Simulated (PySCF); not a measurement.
**CH₃CaP (triplet): density, localisation and related maps**

Input

```
from pyscf import gto, dft

mol = gto.M(
    atom='geometry.xyz',
    max_memory=3720,
    charge=0,
    spin=2,
    verbose=3,
    basis='def2-tzvpd',
)

mf = dft.UKS(mol, xc='pbe0')
mf = mf.density_fit(auxbasis='def2-universal-jkfit')
mf.conv_tol = 1e-09
mf.max_cycle = 100
mf.grids.level = 3
mf.kernel()
if not mf.converged:
    mf = mf.newton().run(mf.mo_coeff, mf.mo_occ)
for _ in range(3):
    mo, _, stable, _ = mf.stability(return_status=True)
    if stable:
        break
    mf.kernel(mf.make_rdm1(mo, mf.mo_occ))

e_tot = mf.e_tot
print(f'total energy: {e_tot:.8f} hartree')
grad = mf.nuc_grad_method().kernel()
dip = mf.dip_moment()
pop, q = mf.mulliken_pop()
```

Command:

```sh
OMP_NUM_THREADS=2 python run.py
```

Geometry: PBE0-D3(BJ)/def2-SVP.

Method: PySCF, Gaussian-basis quantum chemistry of an isolated molecule with PySCF, energy and nuclear gradient, functional PBE0.

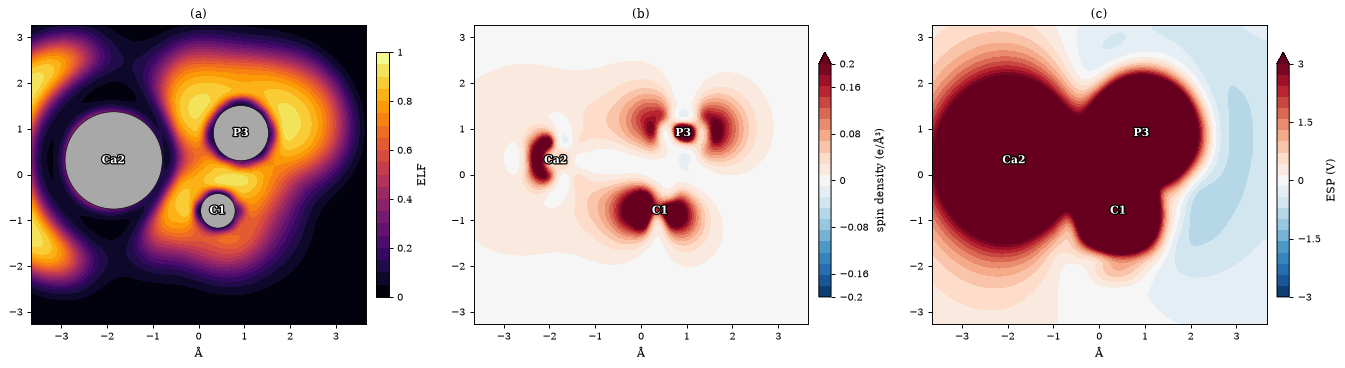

Figure 1. (a) electron localisation function; (b) spin density; (c) electrostatic potential on the plane of atoms C1, Ca2 and P3. Grey discs cover the atomic cores in the ELF map.

What do the fields say about this system?

- Atoms in the plane: C, Ca and P.
- C–P (1.77 Å): the ELF peaks at about 0.90 between the atoms, as expected for a shared electron pair.
- C–Ca (2.53 Å): the ELF peaks at about 0.85 in the valence shell of C, 0.8 Å from its nucleus, and is about 0.25 at the midpoint.
- Ca–P (2.84 Å): the ELF peaks at about 0.75 in the valence shell of P, 1.0 Å from its nucleus, and is about 0.35 at the midpoint.
- The unpaired spin (2 electrons) lies mostly on Ca2 (about 1.1), P3 (about 0.5) and C1 (about 0.3), in electrons by Hirshfeld's partition.
- In this plane, outside the dense part of the molecule, the potential is most negative (−1.0 V) near C1.

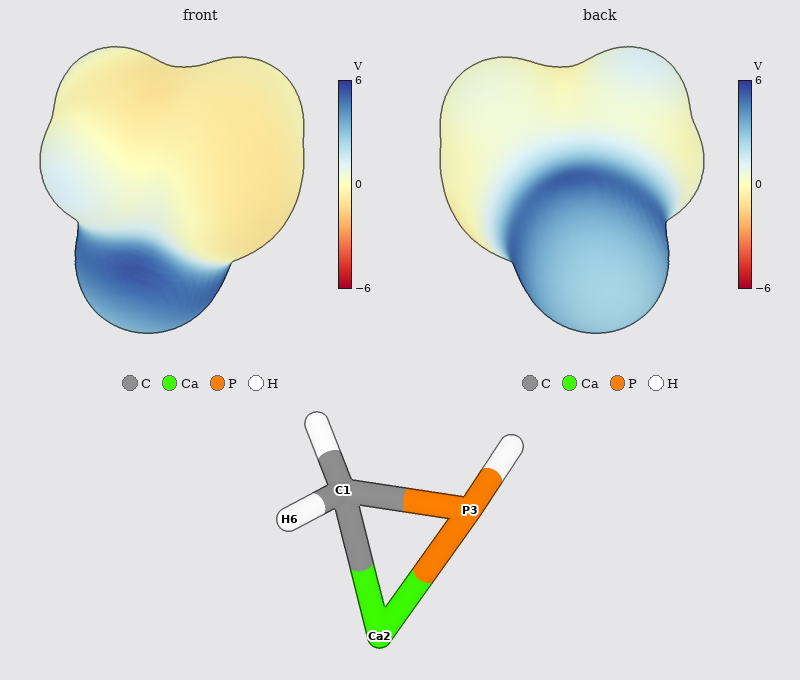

Figure 2. The molecular electrostatic potential painted on the density surface at 0.004 e/bohr³, seen from the front and from behind; the colour scale runs from red (negative) to blue (positive). The bare structure is drawn below in the same view.

Where is the surface potential most negative and most positive?

The most negative region (about −1.0 V) lies over C1 and P3, the most positive (about +5.3 V) over Ca2.

How polar is the molecule by this calculation?

Its dipole moment is 2.28 D.

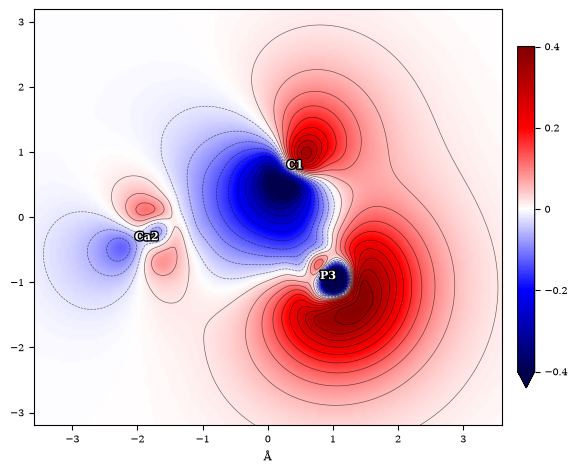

Figure 3. The HOMO−1 (β) on the plane of atoms Ca2, C1 and P3 (values in Å⁻³ᐟ²; the overall sign is arbitrary).

Where does this orbital lie, and at what energy?

By Hirshfeld shares it lies mainly on P3 (about 65 %), C1 (about 15 %) and H5 (about 10 %). Its energy is −7.52 eV.

Cost: the PySCF run behind this (6 atoms in its input) took 1.8 min of wall time on 2 threads of Intel Xeon Platinum 8488C (Sapphire Rapids). The host was shared with other jobs.
